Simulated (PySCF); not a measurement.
**Excited-state calculation of C4H5ClF2**

System: C4H5ClF2.
Method: TDA PBE0/def2-SVPD, vertical, gas phase, core orbitals frozen in the response (PySCF 2.14.0).

The geometry comes from this level: GFN2-xTB. It belongs to a series of runs on one base structure; here: PBE0/def2-SVPD; 6 states, TDA; grid level 4; aux def2-universal-jkfit.

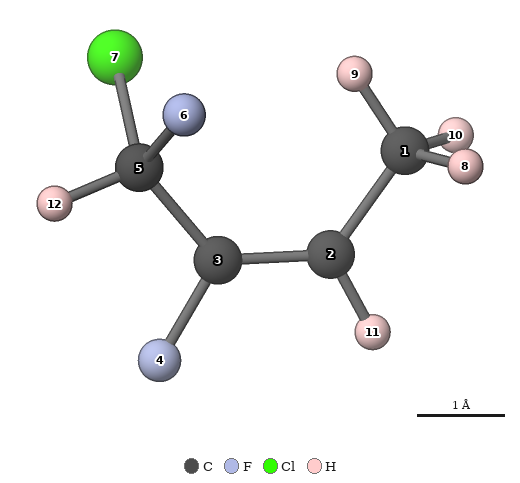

*The structure (ball-and-stick view, seen at a tilt; atoms are numbered from 1 in the order of the input).*

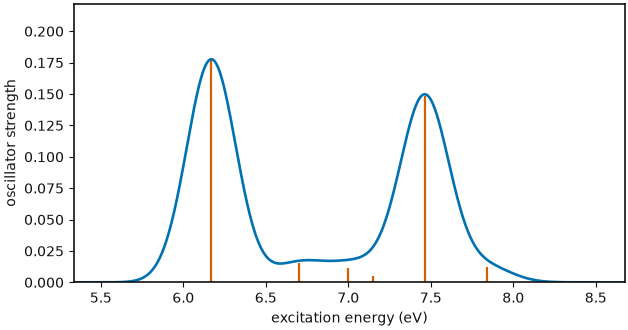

*Computed excitations as sticks (degenerate states added up, dark ones marked on the axis), with a Gaussian envelope of 0.35 eV full width at half maximum, scaled to the tallest.*

Of the 6 states the lowest lies at 6.17 eV (f = 0.178); the strongest line is at 6.17 eV, or 201 nm (f = 0.178).

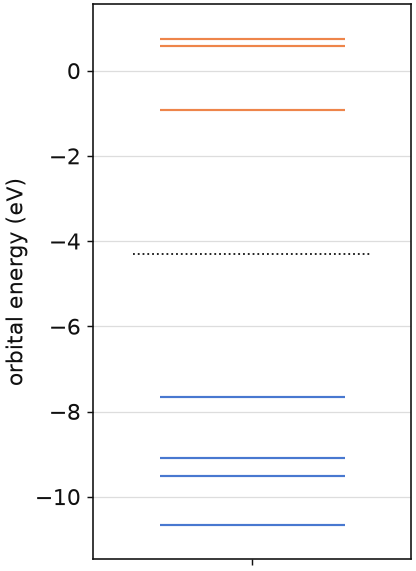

*Orbital energies near the frontier; the dotted line parts filled from empty levels, and levels within 0.02 eV of each other stand side by side.*

Highest filled −7.65 eV, lowest empty −0.93 eV, 6.72 eV apart.

The input and output of the run follow.

### Input
```
{"job": {"kind": "uv", "xc": "PBE0", "basis": "def2-SVPD", "nstates": 6, "ntriplets": 5, "tda": true, "grid": 4, "scf": {"aux": "def2-universal-jkfit"}}, "charge": 0, "multiplicity": 1}
C     -1.514379    -0.404567     0.379559
C     -0.761492     0.701379    -0.265974
C      0.554243     0.756810    -0.409254
F      1.120996     1.822879    -1.028803
C      1.585808    -0.235578     0.027443
F      1.408550    -0.612253     1.321321
Cl     1.516758    -1.719839    -0.984913
H     -1.952937    -0.049821     1.311752
H     -0.881428    -1.258242     0.596227
H     -2.329846    -0.718336    -0.269595
H     -1.340175     1.535298    -0.638908
H      2.595101     0.181585    -0.064883
```

The first line tells a small driver script what to run in PySCF; the rest is the geometry in Å.

Command:
```bash
OMP_NUM_THREADS=1 python <driver script> task.json out
```

### Log
```
final grid: 279336 points
cycle   1  E = -814.2908749097  dE =  8.396e-01  |g| = 6.670e-01  |ddm| = 5.064e+00
cycle   2  E = -814.1607221514  dE =  1.302e-01  |g| = 1.060e+00  |ddm| = 2.259e+00
cycle   3  E = -814.3787526814  dE = -2.180e-01  |g| = 8.417e-02  |ddm| = 1.448e+00
cycle   4  E = -814.3800721447  dE = -1.319e-03  |g| = 4.650e-02  |ddm| = 2.035e-01
cycle   5  E = -814.3805361380  dE = -4.640e-04  |g| = 1.308e-02  |ddm| = 6.849e-02
cycle   6  E = -814.3805713693  dE = -3.523e-05  |g| = 3.411e-03  |ddm| = 2.340e-02
cycle   7  E = -814.3805741699  dE = -2.801e-06  |g| = 4.609e-04  |ddm| = 6.781e-03
cycle   8  E = -814.3805742162  dE = -4.630e-08  |g| = 1.716e-04  |ddm| = 1.316e-03
cycle   9  E = -814.3805742223  dE = -6.046e-09  |g| = 4.884e-05  |ddm| = 3.748e-04
cycle  10  E = -814.3805742229  dE = -6.344e-10  |g| = 9.008e-06  |ddm| = 9.725e-05
converged SCF energy = -814.3805742229

Static polarisability (au): isotropic 64.976, principal 54.060 63.700 77.170

Singlet excitations
state   eV       nm        f      main configurations
  1   6.1700    200.9   0.17767   H->L 0.77
  2   6.7034    185.0   0.01525   H-1->L 0.92
  3   6.9964    177.2   0.01149   H->L+1 0.80
  4   7.1478    173.5   0.00530   H-2->L 0.90
  5   7.4636    166.1   0.14872   H->L+2 0.65, H->L+4 0.18, H->L 0.08
  6   7.8413    158.1   0.01207   H->L+3 0.88

Triplet excitations (Tamm-Dancoff, eV): 3.8966 6.0584 6.3720 6.6645 6.9770
```

### Summary

| quantity | value |
| --- | --- |
| outcome | converged |
| total energy | −814.380574 hartree |
| HOMO | −7.65 eV |
| LUMO | −0.93 eV |
| dipole moment | 1.33 D |
| mean polarisability | 64.98 a.u. |
| lowest singlet excitation | 6.17 eV |
| hardware | 1 CPU thread, shared host |
| wall time | 36 s |
| peak memory | 0.83 GiB |

### Notes

Settings chosen away from the usual ones: PBE0/def2-SVPD; 6 states, TDA; grid level 4; aux def2-universal-jkfit.

Hardware: one thread of Intel Xeon Platinum 8488C. The machine was shared with other jobs.
